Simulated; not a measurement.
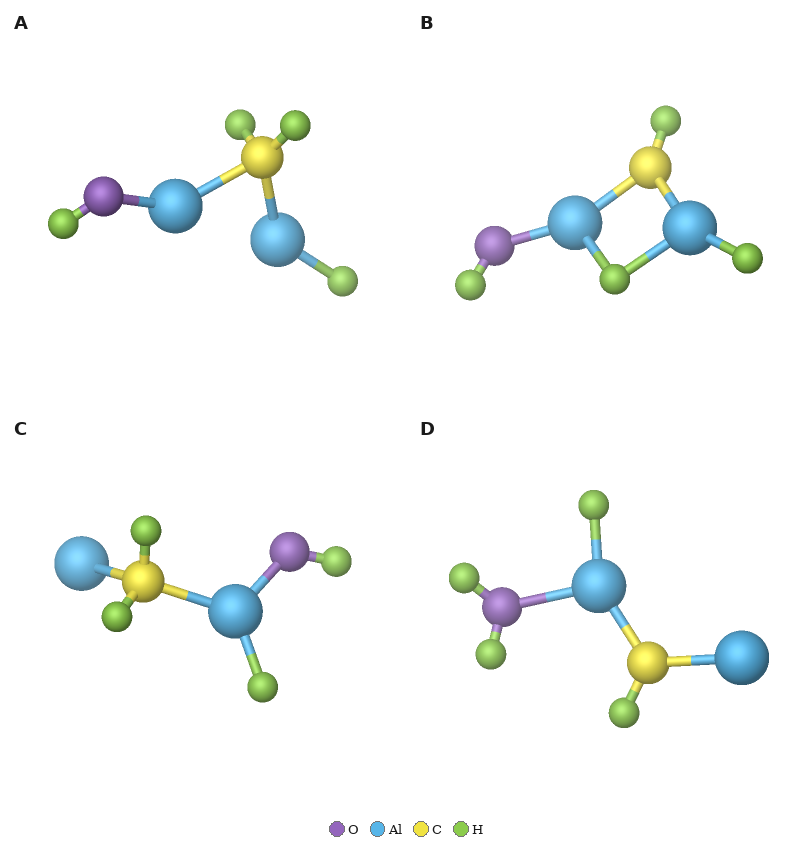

4 stationary structures of one formula. Geometries: PBE0-D4/def2-TZVP. Electronic energies: RHF-CCSD(T) (frozen core)/def2-TZVPP, without zero-point energy. No frequency run is at hand to confirm each as a minimum. Each is one conformer, not always the lowest.

Question: Which structure is the most stable?

Answer: C is lowest (C1); B lies 16.3 kcal/mol above it (Cs), A lies 23.5 kcal/mol above it (C1), D lies 61.9 kcal/mol above it (C1).

Time and hardware: 4 timed runs behind this (CCSD(T)/def2-TZVPP; inputs of 8 atoms) took 49 to 55 s of wall time each, on 2 threads of Arm Neoverse V2. The hosts were shared with other jobs. The program was a development build.
